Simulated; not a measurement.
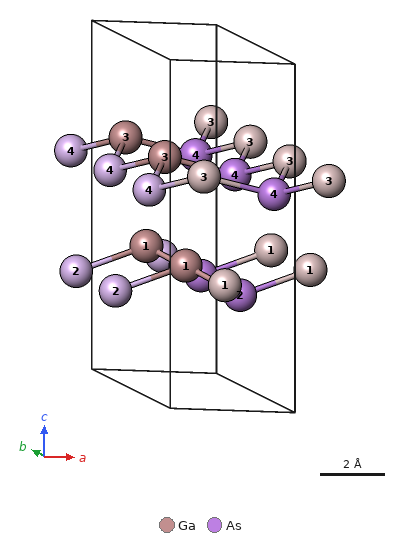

The starting structure (ball-and-stick view of the 1 × 2 repeat of the cell, with the vacuum cut short, seen slightly off an axis; neighbours outside the cell are drawn fainter; atoms are numbered from 1 in the order of the input). An atom can appear more than once, as a periodic image. Near neighbours in the periodic cell (some may lie outside the picture): Ga has 3 As at 2.42 Å; As has 3 Ga at 2.42 Å.

## Run report: GaAs, geometry relaxation (part 1 of 2)

GaAs (slab, 4 atoms in the cell), computed with DFT PBE+D3(BJ), scalar-relativistic, plane waves, PAW, no spin polarisation.

The input holds or restrains some coordinates. Forces given for the steps count only the free coordinates. Figures and captions count atoms from 1; the log counts them from 0 in places.

## Input file
```yaml
crystal:
  lattice:
    - [4.0237047035, 0.0, 0.0]
    - [-2.0118523518, 3.4846304906, 0.0]
    - [0.0, 0.0, 18.6749930131]
  atoms:
    - { symbol: Ga, position: [0.3333333333, 0.6666666667, 0.2779400595] }
    - { symbol: As, position: [0.6666666667, 0.3333333333, 0.2409639456] }
    - { symbol: Ga, position: [1.1666666667, 0.6666666667, 0.4623990129] }
    - { symbol: As, position: [0.8333333333, 1.0, 0.426180451] }
basis:
  ecutwfc: 420
kpoints:
  mp_grid: { grid: [9, 9, 1] }
hamiltonian:
  xc: pbe
  dispersion: d3bj
scf:
  occupations: { method: gaussian, width: 0.05 }
output:
  forces: true
  eigenvalues: true
relax:
  adjacent_minimum: "off"
  f_tol: 0.003
  max_steps: 20
  constraints: [{ site: 1 }, { sites: [0, 2, 3], fix: xy }]
efield:
  axis: 3
  dipole_correction: true
  ramp_width: 0.04
```

Run on 1 thread of Arm Neoverse N1, 98 GiB of memory available, shared host.

Command:
```bash
dft run input.yaml --threads 1 --pin off --max-ram 3072MiB --backend cpu --events-out ev --progress --plain --runs-dir out
```

## The program's output
```
Engine: dft, aarch64-unknown-linux-gnu
Pseudopotentials: kind: paw
Pseudopotential: Ga, paw, valence charge 13, recommended cutoff 420 eV (normal), Ga.paw
Pseudopotential: As, paw, valence charge 15, recommended cutoff 420 eV (normal), As.paw
Functional definition: PBE
  parameter kappa = 0.804
  parameter beta = 0.06672455060314922
  exchange = pbe_x(kappa = kappa, mu = beta*pi^2/3)
  correlation = pbe_c(beta = beta)
Crystal: 4 atoms, lattice volume = 261.844 Å³
Basis set: ecut = 420 eV, 5151 PW (Γ), exchange–correlation on 54×54×250 points (8 copies of the dense FFT grid, shifted against one another)
Bands: 34, of which v1, the nominal top of the filled ones, is band 28 counted from 1 (27 counted from 0)
Symmetry: 1 space group operations
Space group: P1 (ITA 1), of the structure as read, at distance tolerance 6.4e-5 Å
k-points: 41 of 81 (time reversal used)
Non-local potential: Ga, projectors of the file, l = 0: 2, l = 1: 2, l = 2: 3, l = 3: 1
Non-local potential: As, projectors of the file, l = 0: 2, l = 1: 2, l = 2: 3, l = 3: 1
PAW form: soft (Blöchl's): semilocal exchange-correlation on the pseudo side does not see the compensation charge
PAW one-centre angular grid: Ga, 590 points (default); XC on 64 Gauss nodes
PAW one-centre angular grid: As, 590 points (default); XC on 64 Gauss nodes
Initial density: superposition of atomic densities (neutral atoms: chi_scale 0, normalization atom), corrected by the library's trained network
Initial wavefunctions: pseudopotential atomic-orbital guess
Functional: x = pbe(κ = 0.804, μ = 0.2195149727645171), c = pbe(β = 0.06672455060314922)
SCF iter   1: F=—  HF=-17278.936233 eV  |F-HF|=—  |Δ(HF+E_count)|=         —  Δρ=1.76e-3  dr2=2.76e-2  ethr=1.77e-3  p=0.089 e·Å  D=6.15e-2 V/Å  ΔV_dip=-1.15 eV  dr2_dipole=4.97e-3  V_vac-E_F(+/−)=4.02/5.17 eV  ⟨swp⟩=6.9  Hψ=5982  notcnv=0  defer=2
efield: sawtooth ramp at fractional position 0.8317 (placed from the atoms, in the widest stretch of the axis that holds none; the zero of the levels goes with the place), width 0.0400; the density the first Hamiltonian is built on has a dipole p = 0.089 e·Å; the dipole correction subtracts the counter field D = 6.15e-2 V/Å, which shifts the + side's vacuum level by -1.15 eV against the − side's; the planar-averaged density in the ramp window peaks in size at 8.9e-5 e/Å³
preconditioner: auto → Resta (q_TF=auto, 2.110 Å⁻¹)  ε∞=2.0  [insulator: Δε(μ)=0.516 eV  Ē_g=13.863 eV  σ=0.050 eV  W_gap=1.00  n_scr=54 (ndim 8)  ℏωp=13.8 eV  f_vac=0.598  D(μ)=0.00/eV (n_scr^D=0)  ε∞_Penn≈2.0  vacuum switching on, ρ_ref=1.4e-2 e/Å³]
SCF iter   2: F=—  HF=-17278.935985 eV  |F-HF|=—  |Δ(HF+E_count)|=   2.48e-4  Δρ=1.61e-3  dr2=4.03e-2  ethr=4.93e-5  p=0.124 e·Å  D=8.58e-2 V/Å  ΔV_dip=-1.60 eV  dr2_dipole=1.62e-2  V_vac-E_F(+/−)=3.82/5.42 eV  ⟨swp⟩=2.6  Hψ=2454  notcnv=0  defer=71
SCF iter   3: F=—  HF=-17278.932351 eV  |F-HF|=—  |Δ(HF+E_count)|=   3.63e-3  Δρ=7.68e-4  dr2=8.85e-3  ethr=4.93e-5  p=0.096 e·Å  D=6.60e-2 V/Å  ΔV_dip=-1.23 eV  dr2_dipole=3.90e-3  V_vac-E_F(+/−)=4.03/5.26 eV  ⟨swp⟩=2.2  Hψ=1666  notcnv=0  defer=71
SCF iter   4: F=—  HF=-17278.931802 eV  |F-HF|=—  |Δ(HF+E_count)|=   5.49e-4  Δρ=3.35e-4  dr2=7.72e-4  ethr=1.58e-5  p=0.106 e·Å  D=7.34e-2 V/Å  ΔV_dip=-1.37 eV  dr2_dipole=4.08e-5  V_vac-E_F(+/−)=3.94/5.31 eV  ⟨swp⟩=2.0  Hψ=1577  notcnv=0  defer=71
SCF iter   5: F=—  HF=-17278.931989 eV  |F-HF|=—  |Δ(HF+E_count)|=   1.87e-4  Δρ=1.48e-4  dr2=6.50e-5  ethr=1.38e-6  p=0.108 e·Å  D=7.44e-2 V/Å  ΔV_dip=-1.39 eV  dr2_dipole=1.73e-6  V_vac-E_F(+/−)=3.94/5.33 eV  ⟨swp⟩=2.0  Hψ=1790  notcnv=0  defer=71
SCF iter   6: F=—  HF=-17278.932052 eV  |F-HF|=—  |Δ(HF+E_count)|=   6.28e-5  Δρ=9.51e-5  dr2=2.45e-5  ethr=1.16e-7  p=0.108 e·Å  D=7.47e-2 V/Å  ΔV_dip=-1.39 eV  dr2_dipole=1.43e-13  V_vac-E_F(+/−)=3.94/5.33 eV  ⟨swp⟩=2.0  Hψ=2109  notcnv=0  defer=71
SCF iter   7: F=—  HF=-17278.932039 eV  |F-HF|=—  |Δ(HF+E_count)|=   1.29e-5  Δρ=2.41e-5  dr2=1.30e-6  ethr=4.38e-8  p=0.108 e·Å  D=7.46e-2 V/Å  ΔV_dip=-1.39 eV  dr2_dipole=1.25e-10  V_vac-E_F(+/−)=3.94/5.34 eV  ⟨swp⟩=2.0  Hψ=2073  notcnv=0  defer=71
iter 8 did not close the SCF: its close was put off until two iterations running show no level that it waits for move by more than its bar (scf_convergence_deferred on its scf_iter line)
SCF iter   8: F=-17278.932039 eV  HF=-17278.932039 eV  |F-HF|=5.83e-8  |Δ(HF+E_count)|=   4.33e-7  Δρ=8.72e-6  dr2=1.65e-7  ethr=4.02e-10  p=0.108 e·Å  D=7.46e-2 V/Å  ΔV_dip=-1.39 eV  dr2_dipole=1.24e-9  V_vac-E_F(+/−)=3.94/5.34 eV  ⟨swp⟩=11.9  Hψ=7508  notcnv=0
iter 9 did not close the SCF: its close was put off until two iterations running show no level that it waits for move by more than its bar (scf_convergence_deferred on its scf_iter line)
SCF iter   9: F=-17278.932039 eV  HF=-17278.932039 eV  |F-HF|=5.77e-8  |Δ(HF+E_count)|=   7.01e-8  Δρ=3.49e-6  dr2=2.46e-8  ethr=2.95e-10  p=0.108 e·Å  D=7.45e-2 V/Å  ΔV_dip=-1.39 eV  dr2_dipole=1.48e-9  V_vac-E_F(+/−)=3.94/5.34 eV  ⟨swp⟩=6.0  Hψ=6460  notcnv=0
iter 10 did not close the SCF: its close was put off until two iterations running show no level that it waits for move by more than its bar (scf_convergence_deferred on its scf_iter line)
SCF iter  10: F=-17278.932040 eV  HF=-17278.932040 eV  |F-HF|=6.22e-10  |Δ(HF+E_count)|=   7.62e-8  Δρ=6.74e-7  dr2=1.38e-9  ethr=4.39e-11  p=0.108 e·Å  D=7.45e-2 V/Å  ΔV_dip=-1.39 eV  dr2_dipole=2.27e-10  V_vac-E_F(+/−)=3.94/5.34 eV  ⟨swp⟩=6.2  Hψ=5255  notcnv=0
iter 11 did not close the SCF: its close was put off until two iterations running show no level that it waits for move by more than its bar (scf_convergence_deferred on its scf_iter line)
SCF iter  11: F=-17278.932040 eV  HF=-17278.932040 eV  |F-HF|=1.75e-10  |Δ(HF+E_count)|=   1.63e-9  Δρ=2.24e-7  dr2=2.70e-10  ethr=2.46e-12  p=0.108 e·Å  D=7.45e-2 V/Å  ΔV_dip=-1.39 eV  dr2_dipole=5.86e-11  V_vac-E_F(+/−)=3.94/5.34 eV  ⟨swp⟩=1.8  Hψ=4363  notcnv=0
SCF iter  12: F=-17278.932040 eV  HF=-17278.932040 eV  |F-HF|=5.46e-11  |Δ(HF+E_count)|=  1.46e-11  Δρ=1.06e-7  dr2=9.56e-11  ethr=1.00e-12  p=0.108 e·Å  D=7.45e-2 V/Å  ΔV_dip=-1.39 eV  dr2_dipole=3.80e-11  V_vac-E_F(+/−)=3.94/5.34 eV  ⟨swp⟩=1.0  Hψ=4065  notcnv=0
SCF 1 converged in 12 iterations: F = -17278.932040 eV  dr2 = 9.56e-11
  greatest PAW one-centre occupation: 0.999 electrons in one spin orbital (limit 2), on the As atom at site 3 (counted from 0), in its partial waves of l = 2
relax step   1: F+E_penalty+E_count = -17278.93203950 eV  Δ(F+E_penalty+E_count) = +0.000e0 eV  max|allowed force component| = 8.918e-2 eV/Å  Δτ_max = 0.0000 Å  (12 SCF iters, dr2 threshold 2.25e-7 eV, accepted)
Initial density: handed on by an earlier stage of this run
Initial wavefunctions: those handed on with the density
iter 1 solved again at ethr=4.17e-6 eV; its pass at ethr=3.10e-3 eV (dr2=2.33e-3 eV) is discarded
SCF iter   1: F=—  HF=-17278.933846 eV  |F-HF|=—  |Δ(HF+E_count)|=         —  Δρ=1.05e-3  dr2=2.43e-3  ethr=4.17e-6  p=0.108 e·Å  D=7.46e-2 V/Å  ΔV_dip=-1.39 eV  dr2_dipole=6.05e-5  V_vac-E_F(+/−)=3.94/5.33 eV  ⟨swp⟩=2.0  Hψ=4352  notcnv=0  defer=71
efield: sawtooth ramp at fractional position 0.8317 (handed on by an earlier solve), width 0.0400; the density the first Hamiltonian is built on has a dipole p = 0.108 e·Å; the dipole correction subtracts the counter field D = 7.46e-2 V/Å, which shifts the + side's vacuum level by -1.39 eV against the − side's; the planar-averaged density in the ramp window peaks in size at 4.4e-6 e/Å³
preconditioner: auto → Resta (q_TF=auto, 2.110 Å⁻¹)  ε∞=2.0  [insulator: Δε(μ)=0.480 eV  Ē_g=13.868 eV  σ=0.050 eV  W_gap=1.00  n_scr=54 (ndim 8)  ℏωp=13.8 eV  f_vac=0.596  D(μ)=0.00/eV (n_scr^D=0)  ε∞_Penn≈2.0  vacuum switching on, ρ_ref=1.4e-2 e/Å³]
SCF iter   2: F=—  HF=-17278.933627 eV  |F-HF|=—  |Δ(HF+E_count)|=   2.20e-4  Δρ=5.25e-4  dr2=6.69e-4  ethr=4.17e-6  p=0.105 e·Å  D=7.24e-2 V/Å  ΔV_dip=-1.35 eV  dr2_dipole=1.39e-4  V_vac-E_F(+/−)=3.98/5.33 eV  ⟨swp⟩=2.0  Hψ=1575  notcnv=0  defer=71
SCF iter   3: F=—  HF=-17278.933642 eV  |F-HF|=—  |Δ(HF+E_count)|=   1.56e-5  Δρ=3.08e-4  dr2=5.06e-4  ethr=1.20e-6  p=0.110 e·Å  D=7.57e-2 V/Å  ΔV_dip=-1.41 eV  dr2_dipole=1.91e-4  V_vac-E_F(+/−)=3.93/5.35 eV  ⟨swp⟩=2.0  Hψ=1516  notcnv=0  defer=71
SCF iter   4: F=—  HF=-17278.933621 eV  |F-HF|=—  |Δ(HF+E_count)|=   2.10e-5  Δρ=1.61e-4  dr2=1.72e-4  ethr=9.04e-7  p=0.106 e·Å  D=7.33e-2 V/Å  ΔV_dip=-1.37 eV  dr2_dipole=7.01e-5  V_vac-E_F(+/−)=3.96/5.33 eV  ⟨swp⟩=2.0  Hψ=1482  notcnv=0  defer=71
SCF iter   5: F=—  HF=-17278.933592 eV  |F-HF|=—  |Δ(HF+E_count)|=   2.91e-5  Δρ=5.08e-5  dr2=8.47e-6  ethr=3.08e-7  p=0.107 e·Å  D=7.42e-2 V/Å  ΔV_dip=-1.39 eV  dr2_dipole=2.51e-6  V_vac-E_F(+/−)=3.95/5.33 eV  ⟨swp⟩=2.0  Hψ=1442  notcnv=0  defer=71
iter 6 did not close the SCF: its close was put off until two iterations running show no level that it waits for move by more than its bar (scf_convergence_deferred on its scf_iter line)
SCF iter   6: F=-17278.933594 eV  HF=-17278.933594 eV  |F-HF|=1.67e-8  |Δ(HF+E_count)|=   1.85e-6  Δρ=1.36e-5  dr2=4.42e-7  ethr=8.88e-10  p=0.108 e·Å  D=7.44e-2 V/Å  ΔV_dip=-1.39 eV  dr2_dipole=4.14e-8  V_vac-E_F(+/−)=3.94/5.33 eV  ⟨swp⟩=10.7  Hψ=7192  notcnv=0
SCF iter   7: F=-17278.933594 eV  HF=-17278.933594 eV  |F-HF|=2.68e-8  |Δ(HF+E_count)|=   2.04e-7  Δρ=4.44e-6  dr2=3.11e-8  ethr=7.89e-10  p=0.108 e·Å  D=7.44e-2 V/Å  ΔV_dip=-1.39 eV  dr2_dipole=9.55e-12  V_vac-E_F(+/−)=3.94/5.33 eV  ⟨swp⟩=4.2  Hψ=5465  notcnv=0
SCF 2 converged in 7 iterations: F = -17278.933594 eV  dr2 = 3.11e-8
relax step   2: F+E_penalty+E_count = -17278.93359440 eV  Δ(F+E_penalty+E_count) = -1.555e-3 eV  max|allowed force component| = 3.588e-2 eV/Å  Δτ_max = 0.0363 Å  (7 SCF iters, dr2 threshold 4.97e-7 eV, accepted)
SCF iter   1: F=—  HF=-17278.934004 eV  |F-HF|=—  |Δ(HF+E_count)|=         —  Δρ=9.57e-4  dr2=1.25e-3  ethr=3.01e-5  p=0.108 e·Å  D=7.44e-2 V/Å  ΔV_dip=-1.39 eV  dr2_dipole=2.99e-5  V_vac-E_F(+/−)=3.94/5.33 eV  ⟨swp⟩=3.0  Hψ=3142  notcnv=0  defer=68
efield: sawtooth ramp at fractional position 0.8317 (handed on by an earlier solve), width 0.0400; the density the first Hamiltonian is built on has a dipole p = 0.108 e·Å; the dipole correction subtracts the counter field D = 7.44e-2 V/Å, which shifts the + side's vacuum level by -1.39 eV against the − side's; the planar-averaged density in the ramp window peaks in size at 1.9e-6 e/Å³
preconditioner: auto → Resta (q_TF=auto, 2.110 Å⁻¹)  ε∞=2.0  [insulator: Δε(μ)=0.533 eV  Ē_g=13.893 eV  σ=0.050 eV  W_gap=1.00  n_scr=54 (ndim 8)  ℏωp=13.8 eV  f_vac=0.598  D(μ)=0.00/eV (n_scr^D=0)  ε∞_Penn≈2.0  vacuum switching on, ρ_ref=1.4e-2 e/Å³]
SCF iter   2: F=—  HF=-17278.933914 eV  |F-HF|=—  |Δ(HF+E_count)|=   8.98e-5  Δρ=4.58e-4  dr2=6.05e-4  ethr=2.24e-6  p=0.110 e·Å  D=7.59e-2 V/Å  ΔV_dip=-1.42 eV  dr2_dipole=2.58e-4  V_vac-E_F(+/−)=3.93/5.35 eV  ⟨swp⟩=2.1  Hψ=2372  notcnv=0  defer=68
SCF iter   3: F=—  HF=-17278.933977 eV  |F-HF|=—  |Δ(HF+E_count)|=   6.26e-5  Δρ=3.00e-4  dr2=8.93e-4  ethr=1.08e-6  p=0.103 e·Å  D=7.13e-2 V/Å  ΔV_dip=-1.33 eV  dr2_dipole=3.61e-4  V_vac-E_F(+/−)=3.98/5.31 eV  ⟨swp⟩=2.0  Hψ=1503  notcnv=0  defer=68
SCF iter   4: F=—  HF=-17278.933871 eV  |F-HF|=—  |Δ(HF+E_count)|=   1.06e-4  Δρ=8.32e-5  dr2=1.68e-5  ethr=1.08e-6  p=0.106 e·Å  D=7.33e-2 V/Å  ΔV_dip=-1.37 eV  dr2_dipole=2.67e-6  V_vac-E_F(+/−)=3.96/5.33 eV  ⟨swp⟩=2.0  Hψ=1483  notcnv=0  defer=68
SCF iter   5: F=—  HF=-17278.933862 eV  |F-HF|=—  |Δ(HF+E_count)|=   8.77e-6  Δρ=3.09e-5  dr2=2.50e-6  ethr=2.99e-8  p=0.106 e·Å  D=7.30e-2 V/Å  ΔV_dip=-1.36 eV  dr2_dipole=3.84e-9  V_vac-E_F(+/−)=3.97/5.33 eV  ⟨swp⟩=2.0  Hψ=1612  notcnv=0  defer=68
SCF iter   6: F=—  HF=-17278.933863 eV  |F-HF|=—  |Δ(HF+E_count)|=   8.94e-7  Δρ=9.06e-6  dr2=1.64e-7  ethr=4.47e-9  p=0.106 e·Å  D=7.29e-2 V/Å  ΔV_dip=-1.36 eV  dr2_dipole=1.60e-9  V_vac-E_F(+/−)=3.97/5.33 eV  ⟨swp⟩=2.4  Hψ=1954  notcnv=0  defer=68
iter 7 did not close the SCF: its close was put off until two iterations running show no level that it waits for move by more than its bar (scf_convergence_deferred on its scf_iter line)
SCF iter   7: F=-17278.933863 eV  HF=-17278.933863 eV  |F-HF|=1.29e-8  |Δ(HF+E_count)|=   2.18e-8  Δρ=3.45e-6  dr2=1.76e-8  ethr=1.44e-10  p=0.106 e·Å  D=7.29e-2 V/Å  ΔV_dip=-1.36 eV  dr2_dipole=1.66e-11  V_vac-E_F(+/−)=3.97/5.33 eV  ⟨swp⟩=11.7  Hψ=6847  notcnv=0
iter 8 did not close the SCF: its close was put off until two iterations running show no level that it waits for move by more than its bar (scf_convergence_deferred on its scf_iter line)
SCF iter   8: F=-17278.933863 eV  HF=-17278.933863 eV  |F-HF|=1.48e-9  |Δ(HF+E_count)|=   1.64e-8  Δρ=9.74e-7  dr2=2.11e-9  ethr=3.14e-11  p=0.106 e·Å  D=7.29e-2 V/Å  ΔV_dip=-1.36 eV  dr2_dipole=6.63e-11  V_vac-E_F(+/−)=3.97/5.33 eV  ⟨swp⟩=2.6  Hψ=4816  notcnv=0
SCF iter   9: F=-17278.933863 eV  HF=-17278.933863 eV  |F-HF|=1.56e-10  |Δ(HF+E_count)|=   2.36e-9  Δρ=2.90e-7  dr2=2.23e-10  ethr=3.76e-12  p=0.106 e·Å  D=7.29e-2 V/Å  ΔV_dip=-1.36 eV  dr2_dipole=3.95e-13  V_vac-E_F(+/−)=3.97/5.33 eV  ⟨swp⟩=1.1  Hψ=4062  notcnv=0
SCF 3 converged in 9 iterations: F = -17278.933863 eV  dr2 = 2.23e-10
relax step   3: F+E_penalty+E_count = -17278.93386323 eV  Δ(F+E_penalty+E_count) = -2.688e-4 eV  max|allowed force component| = 1.627e-2 eV/Å  Δτ_max = 0.0330 Å  (9 SCF iters, dr2 threshold 8.04e-8 eV, accepted)
```

Time and hardware: the PBE+D3(BJ) relaxation behind this (4 atoms in its input) needed 5.4 min on one thread of Arm Neoverse N1. The machine was shared, so the time is rough. The program was a development build.
